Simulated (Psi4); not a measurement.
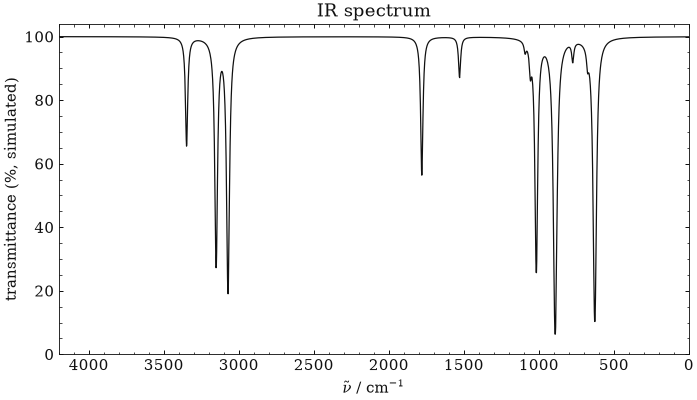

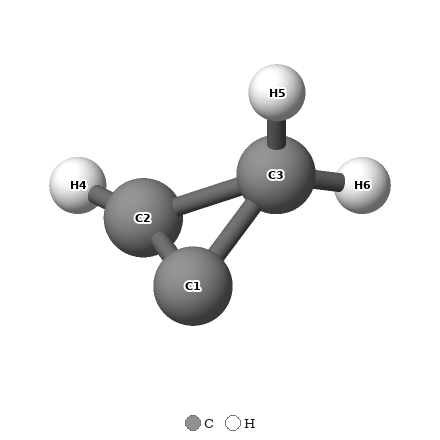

Infrared spectrum of C₃H₃, SMILES [C]1=CC1, doublet. Unscaled harmonic wavenumbers and double-harmonic intensities, B3LYP/6-31G(d,p) (dispersion D3(BJ)) with Psi4, at a geometry relaxed at this level, isolated molecule. Lorentzian lines of 16 cm⁻¹ full width. Close modes add up in the curve.

### Which lines are the most intense?

891.1 cm⁻¹ (72.8 km/mol), 627.3 cm⁻¹ (59.8 km/mol) and 3071.7 cm⁻¹ (43.1 km/mol).

### Which is the highest mode?

3347.8 cm⁻¹ (11.0 km/mol).

### List the modes.

```csv
cm⁻¹,km/mol
627.3,59.8
675.1,1.5
774.1,1.7
891.1,72.8
1017.0,35.5
1056.5,2.3
1091.5,0.8
1528.5,3.6
1780.2,14.9
3071.7,43.1
3150.8,33.7
3347.8,11.0
```

Caveats: double-zeta basis.

Run time: the Psi4 run behind this (6 atoms in its input) needed 4.7 min on one thread of Intel Xeon Platinum 8259CL (Skylake/Cascade Lake). Launch command: `psi4 -n 1 calc.inp calc.out`. The host was shared with other jobs.
